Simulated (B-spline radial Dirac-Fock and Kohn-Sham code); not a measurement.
The seaborgium atom. Method: Dirac partial waves in the static Dirac–Fock field with Furness–McCarthy exchange, no polarisation or absorption (computed with a B-spline radial atomic code).

Predict the main features of the following plot. Differential cross section for elastic electron scattering against angle at 85.4 eV, 1.70 keV and 72.5 keV, computed at the marked angles.

At 85.4 eV the cross section is 142 bohr²/sr at 0°, 0.25 at 90° and 4.6 at 180°, with minima near 75°, 105° and 150°; the integral is 44.1 bohr². At 1.70 keV the cross section is 243 bohr²/sr at 0°, 0.090 at 90° and 0.98 at 180°, with minima near 60°, 105° and 150°; the integral is 9.46 bohr². At 72.5 keV the cross section is 810 bohr²/sr at 0°, 6.2 × 10⁻⁴ at 90° and 4.8 × 10⁻⁴ at 180°, without a marked minimum on this grid; the integral is 1.33 bohr². The model is rough under about 200 eV.

Here it is:

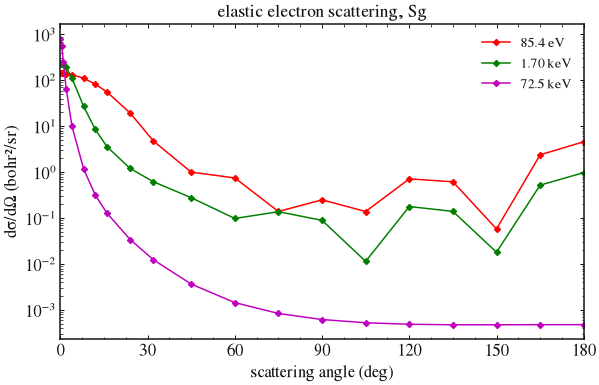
